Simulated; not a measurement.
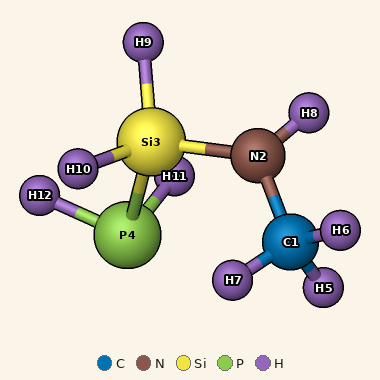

The system is CH8NPSi, SMILES CN[SiH2]P; the picture shows the reference structure. The first coordinate is: dihedral C1–N2–Si3–P4; the second: dihedral N2–Si3–P4–H11. Nothing is relaxed (all other coordinates rigid). Grid: 8 × 8 points. Points are written as (first, second). Energies are in cm⁻¹, from the relaxed molecule at the same level. Energies and slopes of some neighbouring points disagree (a jump in structure or state, or too coarse a mesh). All numbers below come from RKS r2SCAN-D4/def2-SVP.

Its coordinates:

```yaml
atoms:
  - { symbol: C, position_ang: [-0.0076, 1.7673, -0.6725] }
  - { symbol: N, position_ang: [-0.3832, 0.9442, 0.4614] }
  - { symbol: Si, position_ang: [0.3316, -0.5918, 0.8108] }
  - { symbol: P, position_ang: [0.0951, -2.1223, -0.8716] }
  - { symbol: H, position_ang: [-0.5429, 1.5174, -1.6103] }
  - { symbol: H, position_ang: [-0.1788, 2.8367, -0.4614] }
  - { symbol: H, position_ang: [1.0696, 1.6499, -0.8749] }
  - { symbol: H, position_ang: [-1.3333, 1.1005, 0.7858] }
  - { symbol: H, position_ang: [-0.2773, -1.0583, 2.0930] }
  - { symbol: H, position_ang: [1.8118, -0.4312, 0.9629] }
  - { symbol: H, position_ang: [-1.2256, -2.5062, -0.4795] }
  - { symbol: H, position_ang: [0.7177, -3.1614, -0.1098] }
```

Range: dihedral C1–N2–Si3–P4 from −180 to 135°; dihedral N2–Si3–P4–H11 from −180 to 135°.

Question: Predict the map.

Answer: The lowest grid point is at (−45°, 45°), 100 cm⁻¹ from the relaxed molecule at the same level. Some other grid points that lie below all their computed neighbours, which need not make them true minima: (−45°, −90°) (25 cm⁻¹ higher); (−45°, −180°) (412 cm⁻¹ higher); (90°, 45°) (487 cm⁻¹ higher). The highest grid point, (0°, 0°), lies 2211 cm⁻¹ above the lowest.

```tsv
dihedral N2–Si3–P4–H11 ↓, dihedral C1–N2–Si3–P4 →	−180	−135	−90	−45	0	45	90	135
135	1376	1948	1039	617	2003	1667	1235	1174
90	1081	1771	1000	512	2061	1717	1163	1021
45	593	1087	459	100	1321	996	587	661
0	1282	1613	986	777	2311	1488	1039	1312
−45	1159	1447	768	573	1688	1534	872	1142
−90	745	1306	542	124	1223	1129	763	705
−135	1067	1543	1002	589	1627	1354	1191	1260
−180	1215	1476	757	511	1567	1320	922	1173
```

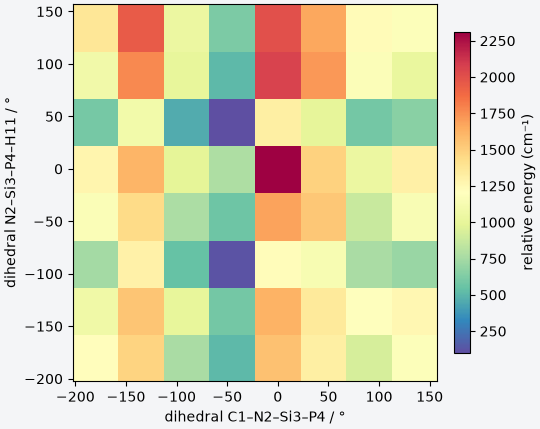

The picture shows one coloured cell a grid point.

Time for the 64 points that were run: 9.9 min on 1 thread of Arm Neoverse V2, with other jobs on the host.
